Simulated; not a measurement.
**Ba on Zr(0001): change of the work function**

Aim: the work function of Zr(0001) at several coverages of Ba (fcc site), and the dipole that each adsorbate carries.

Method: plane-wave DFT, PBE, built-in PAW.

## 1. Set-up

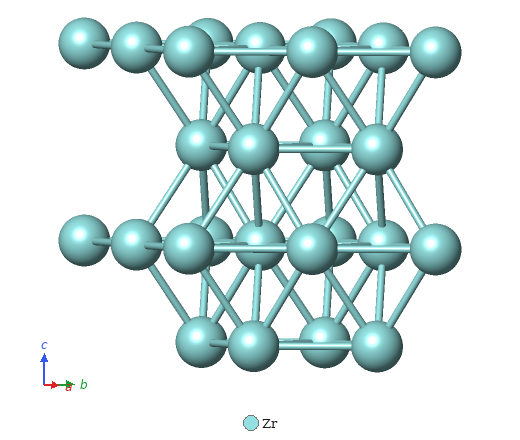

The starting structure, seen from the side, with the c axis up (zirconium light teal). 2×2×1 cells are drawn. Some periodic images of atoms are drawn too.

The cell holds 4 atoms: 4 Zr. Cell: a = 3.230 Å, b = 3.230 Å, c = 25.718 Å, α = 90.0°, β = 90.0°, γ = 60.0°. Vacuum lies along c.

As a file:

```cif
data_structure
_symmetry_space_group_name_H-M 'P 1'
_symmetry_Int_Tables_number 1
_cell_length_a 3.2300
_cell_length_b 3.2300
_cell_length_c 25.7181
_cell_angle_alpha 90.000
_cell_angle_beta 90.000
_cell_angle_gamma 60.000
_cell_volume 232.37
loop_
_atom_site_label
_atom_site_type_symbol
_atom_site_fract_x
_atom_site_fract_y
_atom_site_fract_z
_atom_site_occupancy
Zr1 Zr 0.66667 0.66667 0.34995 1
Zr2 Zr 0.00000 0.00000 0.44998 1
Zr3 Zr 0.66667 0.66667 0.55002 1
Zr4 Zr 0.00000 0.00000 0.65005 1
```

## 2. The clean slab

The bare slab comes first, as the zero from which every change is counted. The two lowest layers are held at bulk places and the upper ones relax. The dipole correction removes the false field that a one-sided slab makes across the periodic vacuum, so each face gets a flat vacuum level of its own.

input.yaml reads:

```yaml
crystal:
  lattice:
    - [3.23, 0.0, 0.0]
    - [1.615, 2.7972620542, 0.0]
    - [0.0, 0.0, 25.718085]
  atoms:
    - { symbol: Zr, position: [0.6666666667, 0.6666666667, 0.3499482951] }
    - { symbol: Zr, position: [0.0, 0.0, 0.449982765] }
    - { symbol: Zr, position: [0.6666666667, 0.6666666667, 0.550017235] }
    - { symbol: Zr, position: [0.0, 0.0, 0.6500517049] }
kpoints:
  mp_grid: { grid: [12, 12, 1] }
hamiltonian:
  xc: pbe
scf:
  occupations: { method: fermi_dirac, width: 0.1 }
  convergence: { dr2_threshold: 1.0e-08 }
efield:
  axis: 3
  dipole_correction: true
  ramp_position: 0.97
  ramp_width: 0.06
relax:
  f_tol: 0.02
  max_steps: 60
  constraints: [{ sites: [0, 1] }]
output:
  write_potential: true
  write_density: true
  volumetric_format: npy
```

Launch:

```
$ dft run input.yaml --threads 4 --pin off --max-ram 16384MiB --backend cpu --events-out ev --progress --plain --runs-dir out
```

Numbers of over 12 decimals in the logs are rounded to 6 here.

The log of the run:

```text
Engine: dft, aarch64-unknown-linux-gnu
Pseudopotentials: kind: paw
Pseudopotential: Zr, paw, valence charge 12, recommended cutoff 420 eV (normal), Zr.paw
Functional definition: PBE
  parameter kappa = 0.804
  parameter beta = 0.066725
  exchange = pbe_x(kappa = kappa, mu = beta*pi^2/3)
  correlation = pbe_c(beta = beta)
Crystal: 4 atoms, lattice volume = 232.367 Å³
Basis set: ecut = 420 eV, 4609 PW (Γ), exchange–correlation on 48×48×360 points (8 copies of the dense FFT grid, shifted against one another)
Bands: 29, of which v1, the nominal top of the filled ones, is band 24 counted from 1 (23 counted from 0)
Symmetry: 6 space group operations
k-points: 19 of 144 (time reversal used)
Non-local potential: Zr, projectors of the file, l = 0: 3, l = 1: 2, l = 2: 2, l = 3: 2
PAW form: soft (Blöchl's): semilocal exchange-correlation on the pseudo side does not see the compensation charge
PAW one-centre angular grid: Zr, 590 points (default); XC on 64 Gauss nodes
Initial density: superposition of atomic densities (neutral atoms: chi_scale 0, normalization atom), corrected by the library's trained network
Initial wavefunctions: pseudopotential atomic-orbital guess
Functional: x = pbe(κ = 0.804, μ = 0.219515), c = pbe(β = 0.066725)
SCF iter   1: F=—  HF=-16733.557492 eV  |F-HF|=—  |Δ(HF+E_count)|=         —  Δρ=4.44e-3  dr2=5.33e-1  ethr=1.77e-3  p=-0.000 e·Å  D=-3.08e-14 V/Å  ΔV_dip=0.00 eV  dr2_dipole=1.07e-7  V_vac-E_F(+/−)=4.13/4.13 eV  ⟨swp⟩=5.6  Hψ=5350  notcnv=0
efield: sawtooth ramp at fractional position 0.9700 (set: `efield.ramp_position`, or a place that a band, a saddle search or an elastic batch's reference lends), width 0.0600; the density the first Hamiltonian is built on has a dipole p = -0.000 e·Å; the dipole correction subtracts the counter field D = -3.08e-14 V/Å, which shifts the + side's vacuum level by +0.00 eV against the − side's; the planar-averaged density in the ramp window peaks in size at 2.6e-5 e/Å³
automatic band count: the SCF goes on with 34 bands, as 29 were too few: the levels above may hold too much charge
preconditioner: auto → LDOS  [metal: Δε(μ)=0.039 eV  Ē_g=3.166 eV  σ=0.100 eV  W_gap=0.10  n_scr=16 (ndim 8)  ℏωp=9.7 eV  f_vac=0.521  D(μ)=7.16/eV (n_scr^D=48)  β→1.0]
SCF iter   2: F=—  HF=-16733.547518 eV  |F-HF|=—  |Δ(HF+E_count)|=   9.97e-3  Δρ=1.07e-3  dr2=7.25e-3  ethr=1.11e-3  p=0.000 e·Å  D=1.44e-5 V/Å  ΔV_dip=-0.00 eV  dr2_dipole=5.05e-9  V_vac-E_F(+/−)=4.15/4.15 eV  ⟨swp⟩=1.6  Hψ=814  notcnv=0
SCF iter   3: F=—  HF=-16733.548011 eV  |F-HF|=—  |Δ(HF+E_count)|=   4.93e-4  Δρ=4.15e-4  dr2=2.47e-3  ethr=1.51e-5  p=0.000 e·Å  D=3.77e-6 V/Å  ΔV_dip=-0.00 eV  dr2_dipole=2.22e-8  V_vac-E_F(+/−)=4.17/4.17 eV  ⟨swp⟩=2.7  Hψ=1033  notcnv=0
SCF iter   4: F=—  HF=-16733.548012 eV  |F-HF|=—  |Δ(HF+E_count)|=   1.52e-6  Δρ=1.52e-4  dr2=1.70e-4  ethr=5.15e-6  p=0.000 e·Å  D=2.33e-6 V/Å  ΔV_dip=-0.00 eV  dr2_dipole=5.95e-9  V_vac-E_F(+/−)=4.17/4.17 eV  ⟨swp⟩=1.5  Hψ=817  notcnv=0
SCF iter   5: F=—  HF=-16733.548028 eV  |F-HF|=—  |Δ(HF+E_count)|=   1.60e-5  Δρ=4.96e-5  dr2=8.65e-6  ethr=3.55e-7  p=0.000 e·Å  D=5.99e-7 V/Å  ΔV_dip=-0.00 eV  dr2_dipole=1.25e-10  V_vac-E_F(+/−)=4.18/4.18 eV  ⟨swp⟩=2.2  Hψ=881  notcnv=0
SCF iter   6: F=—  HF=-16733.547888 eV  |F-HF|=—  |Δ(HF+E_count)|=   1.41e-4  Δρ=1.68e-5  dr2=1.31e-6  ethr=1.80e-8  p=0.000 e·Å  D=4.17e-7 V/Å  ΔV_dip=-0.00 eV  dr2_dipole=6.41e-11  V_vac-E_F(+/−)=4.18/4.18 eV  ⟨swp⟩=2.1  Hψ=956  notcnv=0
SCF iter   7: F=—  HF=-16733.547888 eV  |F-HF|=—  |Δ(HF+E_count)|=   6.91e-7  Δρ=5.91e-6  dr2=1.27e-7  ethr=2.73e-9  p=0.000 e·Å  D=1.54e-7 V/Å  ΔV_dip=-0.00 eV  dr2_dipole=2.77e-11  V_vac-E_F(+/−)=4.18/4.18 eV  ⟨swp⟩=2.0  Hψ=906  notcnv=0
SCF iter   8: F=-16733.547888 eV  HF=-16733.547888 eV  |F-HF|=4.81e-8  |Δ(HF+E_count)|=   6.78e-8  Δρ=1.61e-6  dr2=6.81e-9  ethr=2.08e-11  p=0.000 e·Å  D=8.39e-8 V/Å  ΔV_dip=-0.00 eV  dr2_dipole=3.85e-12  V_vac-E_F(+/−)=4.18/4.18 eV  ⟨swp⟩=7.9  Hψ=4633  notcnv=0
SCF 1 converged in 8 iterations: F = -16733.547888 eV  dr2 = 6.81e-9
  greatest PAW one-centre occupation: 0.996 electrons in one spin orbital (limit 2), on the Zr atom at site 0 (counted from 0), in its partial waves of l = 0
relax step   1: F+E_penalty+E_count = -16733.54788850 eV  Δ(F+E_penalty+E_count) = +0.000e0 eV  max|allowed force component| = 6.086e-1 eV/Å  Δτ_max = 0.0000 Å  (8 SCF iters, accepted)
Bands: 34, of which v1, the nominal top of the filled ones, is band 24 counted from 1 (23 counted from 0)
Initial density: handed on by an earlier stage of this run
Initial wavefunctions: those handed on with the density
SCF iter   1: F=—  HF=-16733.682250 eV  |F-HF|=—  |Δ(HF+E_count)|=         —  Δρ=8.16e-3  dr2=2.95e0  ethr=3.10e-3  p=0.000 e·Å  D=2.63e-8 V/Å  ΔV_dip=-0.00 eV  dr2_dipole=4.96e-1  V_vac-E_F(+/−)=4.17/4.17 eV  ⟨swp⟩=3.9  Hψ=1617  notcnv=1
efield: sawtooth ramp at fractional position 0.9700 (set: `efield.ramp_position`, or a place that a band, a saddle search or an elastic batch's reference lends), width 0.0600; the density the first Hamiltonian is built on has a dipole p = 0.000 e·Å; the dipole correction subtracts the counter field D = 2.63e-8 V/Å, which shifts the + side's vacuum level by -0.00 eV against the − side's; the planar-averaged density in the ramp window peaks in size at 6.6e-7 e/Å³
preconditioner: auto → LDOS  [metal: Δε(μ)=0.013 eV  Ē_g=3.209 eV  σ=0.100 eV  W_gap=0.03  n_scr=16 (ndim 8)  ℏωp=9.7 eV  f_vac=0.523  D(μ)=6.61/eV (n_scr^D=36)  β→1.0]
SCF iter   2: F=—  HF=-16733.583618 eV  |F-HF|=—  |Δ(HF+E_count)|=   9.86e-2  Δρ=3.85e-3  dr2=1.51e-1  ethr=3.10e-3  p=0.006 e·Å  D=4.52e-3 V/Å  ΔV_dip=-0.12 eV  dr2_dipole=7.53e-3  V_vac-E_F(+/−)=4.08/4.19 eV  ⟨swp⟩=2.1  Hψ=1007  notcnv=0
SCF iter   3: F=—  HF=-16733.575182 eV  |F-HF|=—  |Δ(HF+E_count)|=   8.44e-3  Δρ=1.72e-3  dr2=3.30e-2  ethr=3.14e-4  p=0.002 e·Å  D=1.91e-3 V/Å  ΔV_dip=-0.05 eV  dr2_dipole=1.60e-3  V_vac-E_F(+/−)=4.14/4.19 eV  ⟨swp⟩=2.1  Hψ=1085  notcnv=0
SCF iter   4: F=—  HF=-16733.570450 eV  |F-HF|=—  |Δ(HF+E_count)|=   4.73e-3  Δρ=3.20e-4  dr2=1.62e-3  ethr=6.87e-5  p=0.003 e·Å  D=2.32e-3 V/Å  ΔV_dip=-0.06 eV  dr2_dipole=6.30e-4  V_vac-E_F(+/−)=4.12/4.18 eV  ⟨swp⟩=2.2  Hψ=884  notcnv=0
SCF iter   5: F=—  HF=-16733.570491 eV  |F-HF|=—  |Δ(HF+E_count)|=   4.15e-5  Δρ=8.70e-5  dr2=4.19e-5  ethr=3.38e-6  p=0.003 e·Å  D=2.22e-3 V/Å  ΔV_dip=-0.06 eV  dr2_dipole=8.73e-12  V_vac-E_F(+/−)=4.13/4.18 eV  ⟨swp⟩=1.8  Hψ=842  notcnv=0
[...]
SCF iter   2: F=—  HF=-16733.588226 eV  |F-HF|=—  |Δ(HF+E_count)|=   1.75e-2  Δρ=1.52e-3  dr2=1.85e-2  ethr=1.00e-3  p=0.000 e·Å  D=1.96e-4 V/Å  ΔV_dip=-0.01 eV  dr2_dipole=1.41e-3  V_vac-E_F(+/−)=4.18/4.18 eV  ⟨swp⟩=2.1  Hψ=746  notcnv=0
SCF iter   3: F=—  HF=-16733.587671 eV  |F-HF|=—  |Δ(HF+E_count)|=   5.55e-4  Δρ=9.07e-4  dr2=7.70e-3  ethr=3.86e-5  p=0.002 e·Å  D=1.21e-3 V/Å  ΔV_dip=-0.03 eV  dr2_dipole=1.55e-4  V_vac-E_F(+/−)=4.15/4.18 eV  ⟨swp⟩=2.0  Hψ=1095  notcnv=0
SCF iter   4: F=—  HF=-16733.586446 eV  |F-HF|=—  |Δ(HF+E_count)|=   1.23e-3  Δρ=2.74e-4  dr2=8.39e-4  ethr=1.60e-5  p=0.001 e·Å  D=8.17e-4 V/Å  ΔV_dip=-0.02 eV  dr2_dipole=2.72e-5  V_vac-E_F(+/−)=4.16/4.18 eV  ⟨swp⟩=2.4  Hψ=905  notcnv=0
SCF iter   5: F=—  HF=-16733.586352 eV  |F-HF|=—  |Δ(HF+E_count)|=   9.43e-5  Δρ=8.20e-5  dr2=6.18e-5  ethr=1.75e-6  p=0.001 e·Å  D=5.20e-4 V/Å  ΔV_dip=-0.01 eV  dr2_dipole=1.67e-7  V_vac-E_F(+/−)=4.17/4.18 eV  ⟨swp⟩=2.2  Hψ=858  notcnv=0
SCF iter   6: F=—  HF=-16733.586339 eV  |F-HF|=—  |Δ(HF+E_count)|=   1.30e-5  Δρ=1.74e-5  dr2=2.75e-6  ethr=1.29e-7  p=0.001 e·Å  D=4.48e-4 V/Å  ΔV_dip=-0.01 eV  dr2_dipole=4.52e-8  V_vac-E_F(+/−)=4.17/4.18 eV  ⟨swp⟩=2.4  Hψ=943  notcnv=0
SCF iter   7: F=—  HF=-16733.586204 eV  |F-HF|=—  |Δ(HF+E_count)|=   1.35e-4  Δρ=3.61e-6  dr2=7.09e-8  ethr=5.73e-9  p=0.001 e·Å  D=4.12e-4 V/Å  ΔV_dip=-0.01 eV  dr2_dipole=1.38e-8  V_vac-E_F(+/−)=4.17/4.18 eV  ⟨swp⟩=2.2  Hψ=939  notcnv=0
SCF iter   8: F=-16733.586204 eV  HF=-16733.586204 eV  |F-HF|=4.09e-9  |Δ(HF+E_count)|=   3.16e-8  Δρ=1.22e-6  dr2=9.28e-9  ethr=2.08e-11  p=0.001 e·Å  D=4.07e-4 V/Å  ΔV_dip=-0.01 eV  dr2_dipole=1.17e-9  V_vac-E_F(+/−)=4.17/4.18 eV  ⟨swp⟩=9.7  Hψ=4356  notcnv=0
SCF 3 converged in 8 iterations: F = -16733.586204 eV  dr2 = 9.28e-9
relax step   3: F+E_penalty+E_count = -16733.58620364 eV  Δ(F+E_penalty+E_count) = -1.585e-2 eV  max|allowed force component| = 5.321e-2 eV/Å  Δτ_max = 0.0631 Å  (8 SCF iters, accepted)
SCF iter   1: F=—  HF=-16733.587053 eV  |F-HF|=—  |Δ(HF+E_count)|=         —  Δρ=4.83e-4  dr2=5.16e-3  ethr=3.16e-4  p=0.001 e·Å  D=4.07e-4 V/Å  ΔV_dip=-0.01 eV  dr2_dipole=1.05e-5  V_vac-E_F(+/−)=4.17/4.18 eV  ⟨swp⟩=2.0  Hψ=1029  notcnv=0
efield: sawtooth ramp at fractional position 0.9700 (set: `efield.ramp_position`, or a place that a band, a saddle search or an elastic batch's reference lends), width 0.0600; the density the first Hamiltonian is built on has a dipole p = 0.001 e·Å; the dipole correction subtracts the counter field D = 4.07e-4 V/Å, which shifts the + side's vacuum level by -0.01 eV against the − side's; the planar-averaged density in the ramp window peaks in size at 5.7e-7 e/Å³
preconditioner: auto → LDOS  [metal: Δε(μ)=0.004 eV  Ē_g=3.183 eV  σ=0.100 eV  W_gap=0.01  n_scr=16 (ndim 8)  ℏωp=9.7 eV  f_vac=0.522  D(μ)=6.82/eV (n_scr^D=48)  β→1.0]
SCF iter   2: F=—  HF=-16733.586760 eV  |F-HF|=—  |Δ(HF+E_count)|=   2.92e-4  Δρ=2.72e-4  dr2=1.00e-3  ethr=1.08e-5  p=0.001 e·Å  D=9.51e-4 V/Å  ΔV_dip=-0.02 eV  dr2_dipole=2.26e-5  V_vac-E_F(+/−)=4.15/4.18 eV  ⟨swp⟩=2.1  Hψ=911  notcnv=0
SCF iter   3: F=—  HF=-16733.586702 eV  |F-HF|=—  |Δ(HF+E_count)|=   5.86e-5  Δρ=8.73e-5  dr2=6.36e-5  ethr=2.09e-6  p=0.001 e·Å  D=6.71e-4 V/Å  ΔV_dip=-0.02 eV  dr2_dipole=7.28e-7  V_vac-E_F(+/−)=4.16/4.18 eV  ⟨swp⟩=2.1  Hψ=839  notcnv=0
SCF iter   4: F=—  HF=-16733.586682 eV  |F-HF|=—  |Δ(HF+E_count)|=   1.96e-5  Δρ=2.43e-5  dr2=2.38e-6  ethr=1.32e-7  p=0.001 e·Å  D=6.62e-4 V/Å  ΔV_dip=-0.02 eV  dr2_dipole=5.94e-9  V_vac-E_F(+/−)=4.16/4.18 eV  ⟨swp⟩=2.1  Hψ=1056  notcnv=0
SCF iter   5: F=—  HF=-16733.586552 eV  |F-HF|=—  |Δ(HF+E_count)|=   1.30e-4  Δρ=6.36e-6  dr2=2.66e-7  ethr=4.97e-9  p=0.001 e·Å  D=6.28e-4 V/Å  ΔV_dip=-0.02 eV  dr2_dipole=1.02e-11  V_vac-E_F(+/−)=4.16/4.18 eV  ⟨swp⟩=2.1  Hψ=870  notcnv=0
SCF iter   6: F=—  HF=-16733.586552 eV  |F-HF|=—  |Δ(HF+E_count)|=   9.85e-8  Δρ=2.51e-6  dr2=6.71e-8  ethr=5.53e-10  p=0.001 e·Å  D=6.03e-4 V/Å  ΔV_dip=-0.02 eV  dr2_dipole=4.48e-9  V_vac-E_F(+/−)=4.16/4.18 eV  ⟨swp⟩=2.4  Hψ=942  notcnv=0
SCF iter   7: F=-16733.586552 eV  HF=-16733.586552 eV  |F-HF|=1.46e-9  |Δ(HF+E_count)|=   6.63e-9  Δρ=9.70e-7  dr2=6.97e-9  ethr=2.08e-11  p=0.001 e·Å  D=5.86e-4 V/Å  ΔV_dip=-0.02 eV  dr2_dipole=4.64e-10  V_vac-E_F(+/−)=4.16/4.18 eV  ⟨swp⟩=6.9  Hψ=4304  notcnv=0
SCF 4 converged in 7 iterations: F = -16733.586552 eV  dr2 = 6.97e-9
relax step   4: F+E_penalty+E_count = -16733.58655243 eV  Δ(F+E_penalty+E_count) = -3.488e-4 eV  max|allowed force component| = 8.148e-3 eV/Å  Δτ_max = 0.0117 Å  (7 SCF iters, accepted)
NSCF: frozen V_eff on 19 k-points
the band table was solved once a step of the walk had ended and its energy, with any forces and stress, was formed, with the checks that follow a solve (2926 applications of the Hamiltonian). They found nothing against the state; the energy, forces and stress were not computed again (output.eigenvalues in the input reference)
WARN: The input density's exchange-correlation potential varies sharply where the density is thin. Do not read a vacuum level from v_tot or v_xc, or from such a field of the output density. On a cell that repeats whose density bears no net charge and no dipole along the vacuum's axis use v_es (v_loc + v_h of the components); under efield.dipole_correction with no amplitude use v_es + v_field, which holds any external [...]
SCF converged after 7 iterations
Free energy (F): -16733.586552 eV
Harris-Foulkes:  -16733.586552 eV  (|F-HF|=1.46e-9)
Internal energy: -16733.365929 eV  (E = F + TS)
E sigma→0 (E₀):  -16733.476241 eV
Entropy (-TS):   -0.220623 eV (-55.156 meV/atom)
Fermi energy:    3.221640 eV
Dipole field:    D = 0.000559 V/Å  (p = 0.000718 e·Å, saw-weighted, corrected)
Work function:   Φ+ = 4.1653 eV   Φ− = 4.1797 eV
Levels:          The Fermi level and band energies are counted from a zero that moves with the ramp; work functions are not
--- Per-component energies (eV) ---
  E_band       = -903.791514
  E_kinetic    = 1326.002279
  E_local      = -39066.160198  (includes V_loc(G=0)·N_el)
  E_nonlocal   = 323.579393
  E_hartree    = 18796.930185
  E_xc         = -642.831300
  E_vxc        = -758.598660  (∫ρ·V_xc dr)
  E_paw        = -11816.668412  (= ΣΔE_a)
  E_vpaw       = -322.475559  (= ΣTr[D̂ρ^β])
  E_aug_tail   = 0.000098  (compensation charges beyond the density's cutoff)
  E_efield     = 0.000000  (sawtooth field / dipole correction)
  E_vefield    = -0.000443  (∫n·V_field dr)
  E_ewald      = 14345.782025
  E_smearing   = -0.220623  (= −TS)
  E_closure    = 0.000000  (closes the sum)
  Σ components = -16733.586552   (vs F -16733.586552, Δ=0.00e0)
--- Forces (eV/Å), atoms counted from 1 ---
  atom   1  Zr     0.00000000    -0.00000000     0.45026778
  atom   2  Zr    -0.00000000     0.00000000    -0.44766616
  atom   3  Zr     0.00000000    -0.00000000    -0.00814794
  atom   4  Zr     0.00000000     0.00000000     0.00554617
  max |Σ_I F_I| component: 1.43e-7 eV/Å
--- Band table (eV; the first three rows and the last of 19) ---
  k-point 0: bands = [... 20 lower, 2.9732, 3.2750, 3.7893, 3.8564, 3.9939, 3.9939, 4.0865, 4.0865, ... 6 higher]
  k-point 1: bands = [... 20 lower, 2.8778, 3.2564, 3.5627, 3.6203, 3.8534, 3.9788, 4.1411, 4.2093, ... 6 higher]
  k-point 2: bands = [... 20 lower, 2.5727, 2.9194, 3.0801, 3.3553, 3.5026, 3.6525, 4.0458, 4.2786, ... 6 higher]
  k-point 18: bands = [... 20 lower, 2.1808, 2.4031, 2.4729, 3.2680, 3.2803, 3.3333, 3.3858, 3.4952, ... 6 higher]
--- Relaxed structure (4 steps of the walk, 4 accepted, 0 SCFs on fresh bases) ---
  F+E_penalty+E_count = -16733.58655243 eV   max|allowed force component| = 8.148e-3 eV/Å
  atoms:
    - { symbol: Zr, position: [0.666667, 0.666667, 0.3499482951] }
    - { symbol: Zr, position: [0.0, 0.0, 0.449982765] }
    - { symbol: Zr, position: [0.666667, 0.666667, 0.553889] }
    - { symbol: Zr, position: [-1.312544850788687e-18, -4.428137159959304e-19, 0.648750] }
```

Run time: 14 s. Hardware: 4 threads of Arm Neoverse V1, shared host; peak memory 0.57 GiB; 53 s of CPU time.

Relaxation path:

```csv
step,energy less that of the first step (eV),largest force component (eV/Å)
1,0.0000,0.6086
2,-0.0225,0.4689
3,-0.0383,0.0532
4,-0.0387,0.0081
```

The run keeps the 6 symmetry operations that it works with, so distortions that break them were not tested.

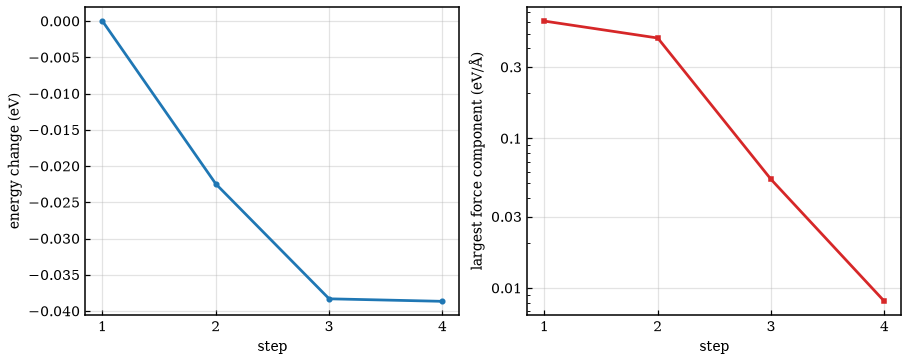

Energy and largest force along the relaxation.

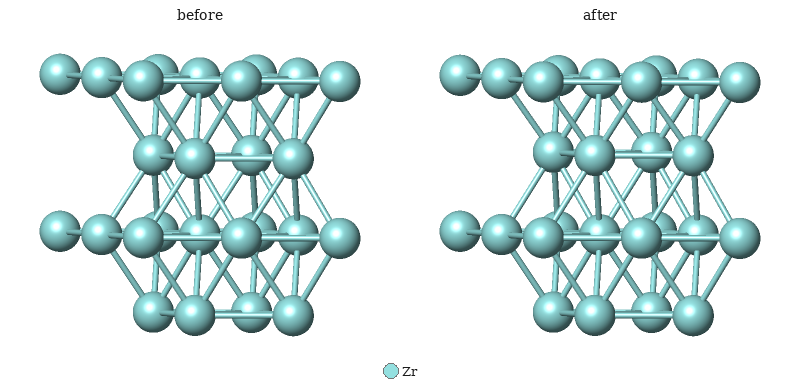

The structure before and after the relaxation, drawn at the same scale.

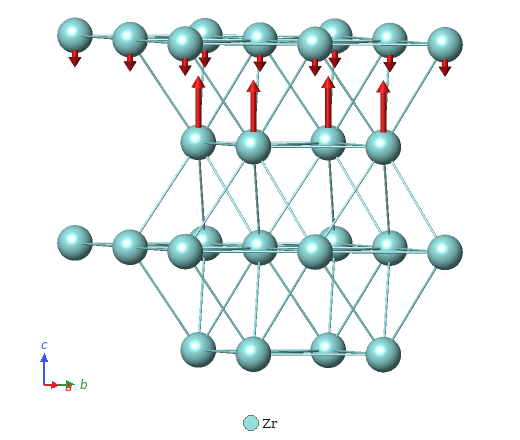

Displacements in the relaxation, exaggerated; the longest in the cell stands for 0.10 Å. 2×2×1 cells are drawn. Some periodic images of atoms are drawn too.

The atoms that moved most (Å):

```csv
atom,dx,dy,dz,length
Zr3,0.000,0.000,0.100,0.100
Zr4,0.000,0.000,-0.033,0.033
```

Final coordinates:

```cif
data_structure
_symmetry_space_group_name_H-M 'P 1'
_symmetry_Int_Tables_number 1
_cell_length_a 3.2300
_cell_length_b 3.2300
_cell_length_c 25.7181
_cell_angle_alpha 90.000
_cell_angle_beta 90.000
_cell_angle_gamma 60.000
_cell_volume 232.37
loop_
_atom_site_label
_atom_site_type_symbol
_atom_site_fract_x
_atom_site_fract_y
_atom_site_fract_z
_atom_site_occupancy
Zr1 Zr 0.66667 0.66667 0.34995 1
Zr2 Zr 0.00000 0.00000 0.44998 1
Zr3 Zr 0.66667 0.66667 0.55389 1
Zr4 Zr 0.00000 0.00000 0.64875 1
```

Numbers from this step:

* energy at zero smearing: -16733.4762 eV
* work function, upper face: 4.165 eV
* dipole along the normal: 7.18e-4 e·Å

Running mean over 2.573 Å of the planar mean; the ramp of the sawtooth is left out. The electron's electrostatic potential energy less the Fermi level by z:

```csv
z (Å),electron's electrostatic potential energy less the Fermi level (eV)
4,4.18
5,4.15
6,3.92
7,2.15
8,-5.14
9,-8.45
10,-8.32
11,-8.29
12,-8.16
13,-7.60
14,-8.25
15,-9.02
16,-9.04
17,-8.19
18,-2.56
19,3.09
20,4.03
21,4.15
22,4.16
```

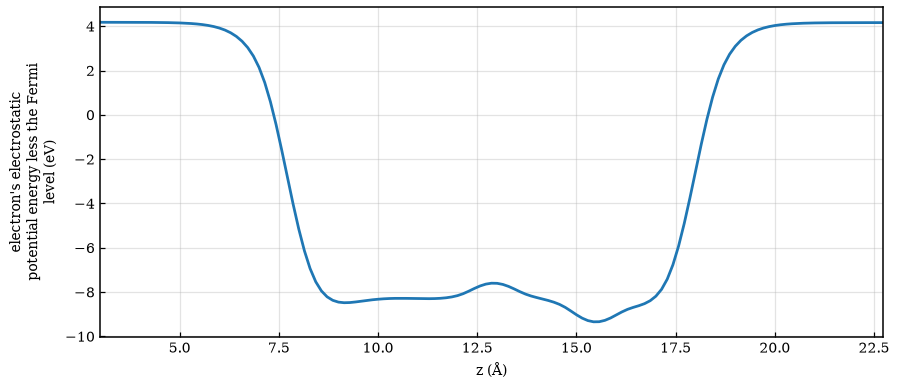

Electron's electrostatic potential energy less the Fermi level against z.

The relaxation took 4 steps and lowered the energy by 0.039 eV; the largest force on the free atoms ends at 0.0081 eV/Å.

The work function of the upper face is 4.17 eV.

(Part 1 of 4 ends here.)

[Logs are printed without paths, hosts, clocks, repeated set-up lines and the standing remarks that a program may print on its own settings, such as how far it seeks lower states.]

[Hosts, paths, dates, database ids (printed as entryN), source tags and the programs' standing remarks are cut or masked in the printed files.]

[Maps of the electrostatic potential energy from the program leave out the sawtooth potential of an applied field or a dipole correction, so their vacuum need not be flat; planar profiles and work functions include it.]
